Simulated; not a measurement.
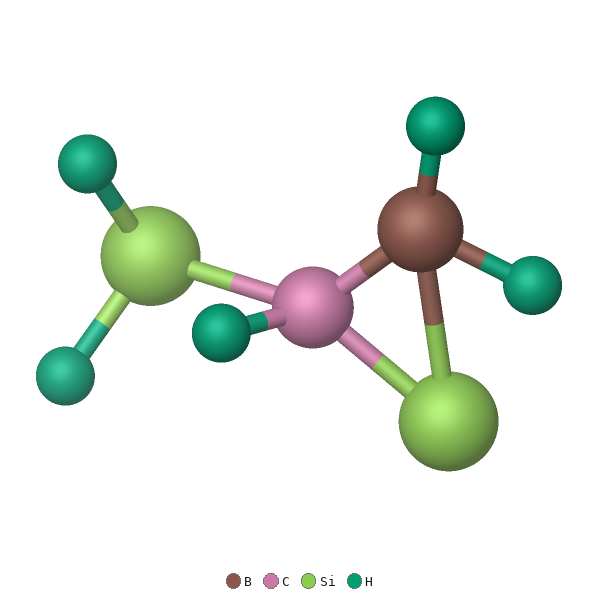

Rendered structure (ball-and-stick style).

Computed geometry: PBE0-D4/def2-TZVP optimisation. No frequency run is at hand to confirm it as a minimum.

Question: Which formula does it have?

Answer: CH₅BSi₂, 9 atoms: 1 carbon, 5 hydrogen, 1 boron and 2 silicon.

Question: How many atoms are distinct by symmetry?

Answer: 9: 1 B, 1 C, 1 Si, 1 Si, 1 H, 1 H, 1 H, 1 H, 1 H.

Question: Give the symmetry (Schoenflies symbol).

Answer: C1.

Question: How many bonds of each kind are drawn?

Answer: 2 Si–H, 2 C–Si, 2 B–H, 1 C–B, 1 B–Si, 1 C–H. Sticks follow a distance rule.

The PBE0-D4/def2-TZVP run behind this (9 atoms in its input) took 53 s of wall time on 2 threads of Arm Neoverse V1. The host was shared, so the time is rough. The program was a development build.
